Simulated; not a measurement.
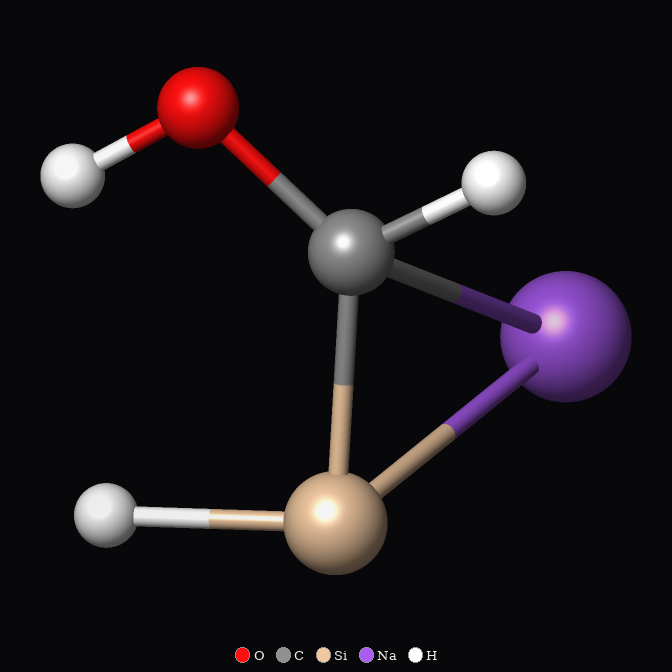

Rendered structure (ball-and-stick style). Every bond is drawn as one stick, whatever its order.

Computed geometry: PBE0-D4/def2-TZVP optimisation. No frequency run is at hand to confirm it as a minimum.

Question: Which formula does it have?

Answer: CH₃NaOSi, 7 atoms: 1 carbon, 3 hydrogen, 1 sodium, 1 oxygen and 1 silicon.

Question: Count the bonded pairs by element.

Answer: 1 C–O, 1 C–Si, 1 O–H, 1 C–H, 1 Na–Si, 1 Si–H, 1 C–Na. Sticks follow a distance rule.

Question: Give the symmetry (Schoenflies symbol).

Answer: C1.

Question: How many atoms are distinct by symmetry?

Answer: 7: 1 O, 1 C, 1 Si, 1 Na, 1 H, 1 H, 1 H.

Time and hardware: the PBE0-D4/def2-TZVP run behind this (7 atoms in its input) needed 39 s of wall time on 2 threads of Arm Neoverse V2. The host was shared with other jobs. The program was a development build.
